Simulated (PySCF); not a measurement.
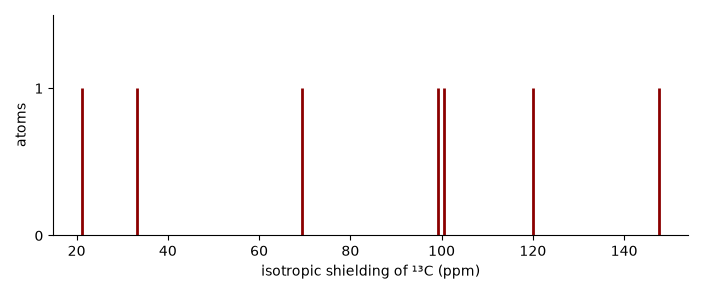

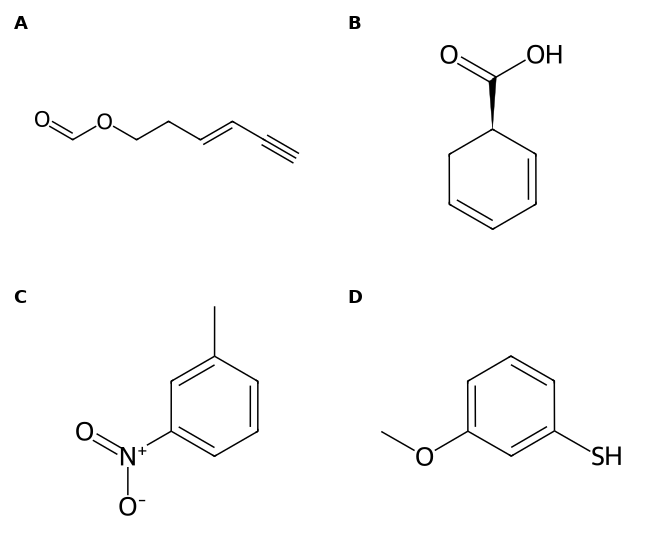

The sticks are computed shieldings of one of the molecules, for one fixed geometry (GFN2-xTB) without averaging over rotations. Low shielding means a high chemical shift. Method: GIAO PBE0/pcSseg-1 NMR shielding, non-relativistic, gas phase (PySCF 2.14.0).

> Match the spectrum to a structure.

A, `C#C/C=C/CCOC=O`. Its 7 C atoms give lines at 21.2, 33.2, 69.4, 99.2, 100.5, 120.0, 147.6 ppm.

Timing: 4 timed runs behind this (PBE0/pcSseg-1 NMR shielding; inputs of 17 atoms) took 24 to 41 s of wall time each, on one thread of Arm Neoverse V1 or Arm Neoverse V2. The hosts were shared, so the times are rough.
